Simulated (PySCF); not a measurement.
**One shape, several levels: C6H6O (2,5-cyclohexadienone)**

Wanted: a comparison of 6 runs (BHLYP/6-31G*, CAM-B3LYP/6-31G*, M06-2X/6-31G*, PBE0/6-31G*, wB97M-V/6-31G*, wB97X/6-31G*) of C6H6O (2,5-cyclohexadienone). The job is set up through a Python script.

The results are computed with PySCF 2.14.0.

1 further run of the same task is left out (set aside as unsound or not needed).

## 1. The structure to begin with

C6H6O: 13 atoms, total charge 0, spin state singlet. As SMILES, `O=C1C=CCC=C1`. The C6–H12 distance was set to 1.624 Å, away from the relaxed value. At this shape a bond of the SMILES string is far longer than usual.

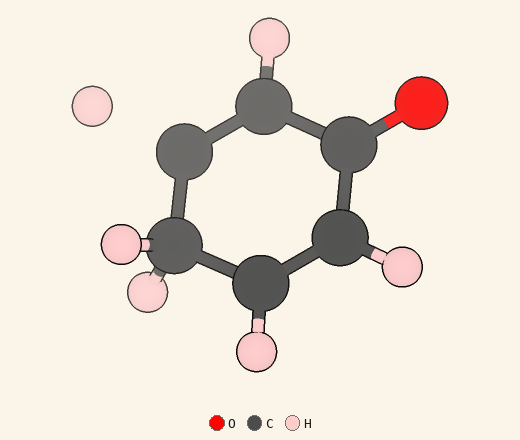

Viewed from a chosen angle; oxygen red, carbon dark grey, hydrogen pink.

## 2. A single-point energy at BHLYP/6-31G(d) (spherical functions) (run 1)

Contents of calc.py:

```python
from pyscf import gto, dft

system = gto.M(
    atom='''
O      1.602847    -4.034373     3.953369
C      0.685630    -2.640151     2.368267
C     -1.796430    -3.120331     1.218255
C     -2.804391    -1.596815    -0.512356
C     -1.524650     0.720046    -1.449622
C      0.984736     1.168403    -0.272361
C      1.983627    -0.359176     1.459744
H     -2.763649    -4.801016     1.858646
H     -4.637558    -2.003824    -1.323218
H     -1.309146     0.605529    -3.508951
H     -2.746074     2.362653    -1.117106
H      2.490224     3.672002    -1.210577
H      3.812617     0.012136     2.288974
''',
    spin=0,
    charge=0,
    basis='6-31g*',
    max_memory=1860,
    unit='bohr',
    verbose=4,
)

mf = dft.RKS(system, xc='bhandhlyp')
mf.grids.level = 5
mf.conv_tol = 1e-10
mf.kernel()
if not mf.converged:
    mf = mf.newton().run(mf.mo_coeff, mf.mo_occ)

energy = mf.e_tot
print(f'total energy: {energy:.8f} hartree')
```

Command:

```
$ OMP_NUM_THREADS=1 python calc.py
```

What it wrote:

```text
PySCF version 2.14.0

[... 85 lines left out ...]
converged SCF energy = -307.172869207075
total energy: -307.17286921 hartree
```

Wall time 56 s (1 thread of Intel Xeon at 2.70GHz, shared host); peak memory 0.6 GiB.

## 3. The energy at CAM-B3LYP/6-31G(d) (spherical functions) (run 2)

Contents of geometry.xyz:

```xyz
13
C6H6O
O      0.848190    -2.134898     2.092033
C      0.362820    -1.397108     1.253233
C     -0.950630    -1.651208     0.644673
C     -1.484020    -0.844998    -0.271127
C     -0.806810     0.381032    -0.767107
C      0.521100     0.618292    -0.144127
C      1.049690    -0.190068     0.772463
H     -1.462460    -2.540588     0.983553
H     -2.454090    -1.060378    -0.700217
H     -0.692770     0.320432    -1.856857
H     -1.453160     1.250262    -0.591147
H      1.317770     1.943140    -0.640610
H      2.017550     0.006422     1.211273
```

Contents of calc.py:

```python
from pyscf import gto, dft

mol = gto.Mole()
mol.atom = 'geometry.xyz'
mol.charge = 0
mol.verbose = 4
mol.basis = '6-31g*'
mol.max_memory = 1860
mol.build()

calc0 = dft.RKS(mol)
calc0.xc = 'cam-b3lyp'
calc0.conv_tol = 1e-10
calc0.grids.level = 5
calc0.kernel()
if not calc0.converged:
    calc0 = calc0.newton().run(calc0.mo_coeff, calc0.mo_occ)

etot = calc0.e_tot
print('Final energy', etot)
```

Command:

```
$ OMP_NUM_THREADS=1 python calc.py
```

What it wrote:

```text
PySCF version 2.14.0

[... 87 lines left out ...]
converged SCF energy = -307.194194852198
Final energy -307.1941948521982
```

It took 93 s on 1 thread of Intel Xeon at 2.70GHz, shared host; peak memory 0.6 GiB.

Runs 3 to 5 aren't shown in full; the table further down has their settings and results.

## 4. A single-point energy at wB97X/6-31G(d) (spherical functions) (run 6)

Contents of run.py:

```python
from pyscf import gto, dft

system = gto.Mole()
system.atom = '''
O      0.848190    -2.134898     2.092033
C      0.362820    -1.397108     1.253233
C     -0.950630    -1.651208     0.644673
C     -1.484020    -0.844998    -0.271127
C     -0.806810     0.381032    -0.767107
C      0.521100     0.618292    -0.144127
C      1.049690    -0.190068     0.772463
H     -1.462460    -2.540588     0.983553
H     -2.454090    -1.060378    -0.700217
H     -0.692770     0.320432    -1.856857
H     -1.453160     1.250262    -0.591147
H      1.317770     1.943140    -0.640610
H      2.017550     0.006422     1.211273
'''
system.charge = 0
system.basis = '6-31g*'
system.max_memory = 1860
system.verbose = 4
system.build()

calc0 = dft.RKS(system, xc='wb97x')
calc0.conv_tol = 1e-10
calc0.grids.level = 5
calc0.kernel()
if not calc0.converged:
    calc0 = calc0.newton().run(calc0.mo_coeff, calc0.mo_occ)

e_final = calc0.e_tot
print('Final energy', e_final)
```

Command:

```
$ OMP_NUM_THREADS=1 python run.py
```

What it wrote:

```text
PySCF version 2.14.0

[... 86 lines left out ...]
converged SCF energy = -307.276482992401
Final energy -307.27648299240144
```

It took 81 s on 1 thread of Intel Xeon at 2.70GHz, shared host; peak memory 0.6 GiB.

## 5. Overview of the runs

| run | level | nlc grid | energy (Eh) | dipole moment (D) | HOMO energy (eV) | LUMO energy (eV) | wall time |
| --- | --- | --- | --- | --- | --- | --- | --- |
| 1 | BHLYP/6-31G* (spherical functions) | – | -307.172869 | 4.34 | -8.50 | -0.39 | 56 s |
| 2 | CAM-B3LYP/6-31G* (spherical functions) | – | -307.194195 | 4.18 | -8.31 | -0.29 | 93 s |
| 3 | M06-2X/6-31G* (spherical functions) | – | -307.221775 | 4.17 | -8.50 | -0.58 | 78 s |
| 4 | PBE0/6-31G* (spherical functions) | – | -307.003152 | 4.19 | -6.93 | -1.49 | 55 s |
| 5 | wB97M-V/6-31G* (spherical functions) | 1 | -307.238084 | 4.13 | -9.27 | 0.69 | 4.6 min |
| 6 | wB97X/6-31G* (spherical functions) | – | -307.276483 | 4.19 | -9.36 | 0.66 | 81 s |

## 6. Results

| quantity | value |
| --- | --- |
| run 6: total energy | -307.27648 Eh |
| run 6: dipole moment | 4.19 D |
| run 6: HOMO energy | -9.36 eV |
| run 6: LUMO energy | 0.66 eV |
| run 6: HOMO–LUMO gap | 10.02 eV |

The dipole moment (its size) runs from 4.13 D (wB97M-V/6-31G*) to 4.34 D (BHLYP/6-31G*). The HOMO–LUMO gap runs from 5.43 eV (PBE0/6-31G*) to 10.02 eV (wB97X/6-31G*). Totals of different functionals can't be ranked against each other. All runs together took 11 min, the longest 4.6 min.
